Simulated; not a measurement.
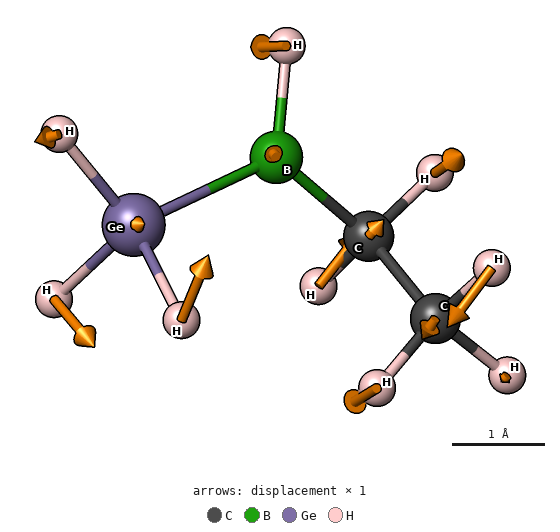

A relaxation of C2H9BGe (coarse preliminary run). The starting structure is drawn; orange arrows show the displacements, at their true length. The two geometries are superimposed by the best rigid fit.

A ball-and-stick model, seen at a tilt.

The start comes from a force field.

Theory: RKS PBE-D4/def2-SVP.

Input file:
```yaml
crystal:
  periodic: [false, false, false]
  atoms:
    - {symbol: C, position_ang: [-0.867100, 1.338600, -0.432900]}
    - {symbol: C, position_ang: [-0.377300, 0.788900, 0.851400]}
    - {symbol: B, position_ang: [0.865100, -0.131600, 0.574500]}
    - {symbol: Ge, position_ang: [0.800000, -1.835200, -0.473600]}
    - {symbol: H, position_ang: [-1.262300, 0.571600, -1.144400]}
    - {symbol: H, position_ang: [-1.777600, 2.061000, -0.217200]}
    - {symbol: H, position_ang: [-0.107200, 1.989200, -0.950900]}
    - {symbol: H, position_ang: [-1.125400, 0.205400, 1.339700]}
    - {symbol: H, position_ang: [-0.075600, 1.634000, 1.576900]}
    - {symbol: H, position_ang: [1.943300, 0.153400, 1.087100]}
    - {symbol: H, position_ang: [0.248200, -1.517000, -1.889600]}
    - {symbol: H, position_ang: [-0.295500, -2.760000, 0.231500]}
    - {symbol: H, position_ang: [2.051800, -2.533100, -0.537600]}
basis:
  gaussian: {orbitals: def2-SVP}
hamiltonian: {xc: pbe, dispersion: d4}
relax: {f_tol: 0.03, max_steps: 200}
```

Run as
```bash
dft run in.yaml --threads 4 --pin off --events-out ev --progress --plain --max-ram 10444MiB
```

> Describe the change and its energy.

After 21 geometry steps the energy has fallen by 53.3 kJ/mol. Largest force component: 2.6 eV/Å at the start, 0.029 eV/Å at the end. The atom that moves furthest after the best rigid fit is H12 (0.97 Å). By element the largest moves are H 0.97 Å, C 0.33 Å, B 0.24 Å, Ge 0.18 Å. Among the contacts that change: Ge4–H13 1.435 → 1.553 Å, B3–Ge4 2.001 → 2.077 Å, C1–H6 1.182 → 1.109 Å, C2–H8 1.067 → 1.126 Å. Bond angles that change, for instance: C1–C2–B3 109.0° → 120.6°, B3–C2–H8 108.3° → 101.0°, H8–C2–H9 107.2° → 101.5°. Among other motions, groups turn about C2–B3 by about 50°. The run took 30 s on 4 threads of Arm Neoverse V1 (shared host).
